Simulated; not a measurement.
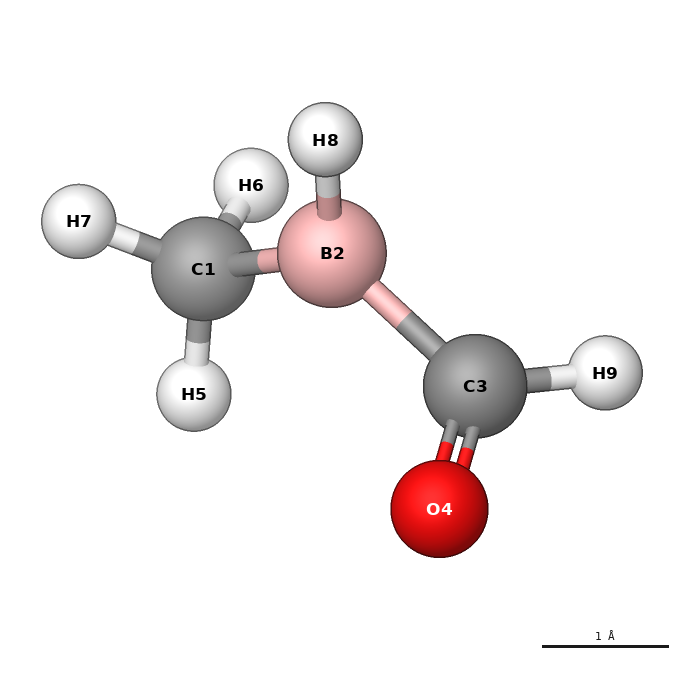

Atoms carry their numbers in the input. Computed geometry: PBE0-D4/def2-TZVP optimisation. No frequency run is at hand to confirm it as a minimum.

Which atoms are bonded, and how long are the bonds?

```tsv
bond	length (Å)	order
C1–B2	1.550	single
C1–H5	1.091	single
C1–H6	1.103	single
C1–H7	1.092	single
B2–C3	1.573	single
B2–H8	1.199	single
C3–O4	1.214	double
C3–H9	1.117	single
```

Time and hardware: the PBE0-D4/def2-TZVP relaxation behind this (9 atoms in its input) took 57 s on 2 threads of Arm Neoverse V2. The host was shared, so the time is rough. The program was a development build.
